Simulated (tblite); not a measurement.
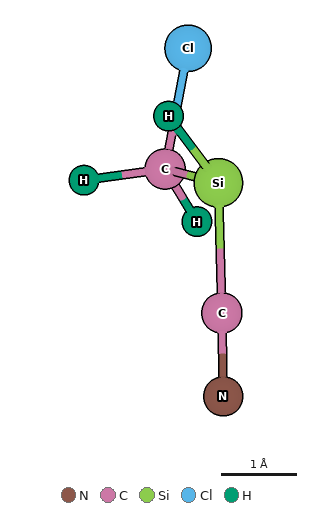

Starting structure of C2H3ClNSi (multiplicity 2). A ball-and-stick model, seen from a free direction.

Method: tblite 0.8.0, GFN2-xTB geometry optimisation, gas phase.

```xyz
8

N     3.0523   -0.5914   -0.0604
C     2.0056   -0.0721   -0.2016
Si    0.3445    0.7123   -0.4087
C    -1.0325   -0.4038    0.0641
Cl   -2.5754    0.2672   -0.4892
H     0.2395    2.0260    0.2903
H    -0.9276   -1.3998   -0.3803
H    -1.0973   -0.5291    1.1612
```

What does the optimiser find from here?

Answer. After 62 geometry steps the energy has fallen by 0.146 eV. The atom that moves furthest after the best rigid fit is H6 (0.21 Å). By element the largest moves are H 0.21 Å, Cl 0.16 Å, C 0.11 Å, Si 0.06 Å, N 0.05 Å. Among the contacts that change: Si3–C4 1.834 → 1.904 Å, Si3–H6 1.492 → 1.450 Å, C4–Cl5 1.771 → 1.795 Å, N1–C2 1.177 → 1.153 Å. Among the angles between lasting bonds that change: N1–C2–Si3 178.8° → 173.7°, C4–Si3–H6 111.2° → 115.9°, C2–Si3–H6 112.6° → 116.4°. The run took 0.86 s on 1 thread of Intel(R) Xeon(R) Processor @ 2.50GHz (shared host).

History of the run:

```tsv
step	E − E(0), eV
0	0.0000
1	0.0653
2	-0.1094
3	-0.1167
4	-0.1218
5	-0.1252
6	-0.1296
7	-0.1328
8	-0.1347
9	-0.1359
10	-0.1372
13	-0.1411
15	-0.1423
18	-0.1442
21	-0.1444
24	-0.1445
26	-0.1446
29	-0.1448
32	-0.1449
35	-0.1450
37	-0.1450
40	-0.1451
43	-0.1453
46	-0.1454
48	-0.1454
51	-0.1455
54	-0.1456
57	-0.1457
59	-0.1460
62	-0.1462
```

The structure at the end:

```xyz
8

N     3.0712   -0.5464   -0.0381
C     2.0240   -0.0656   -0.0887
Si    0.3909    0.7180   -0.3656
C    -1.0404   -0.4602    0.0702
Cl   -2.5807    0.3589   -0.3545
H     0.2476    2.0866    0.0916
H    -1.0151   -1.4011   -0.4757
H    -1.0883   -0.6808    1.1363
```

After the run, drawn alike:

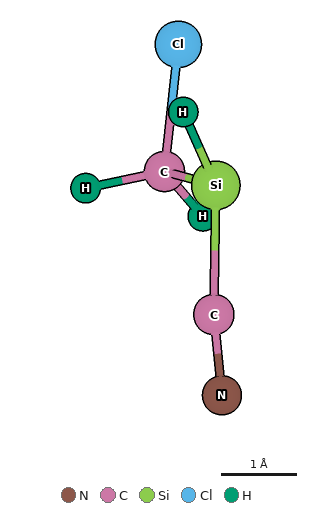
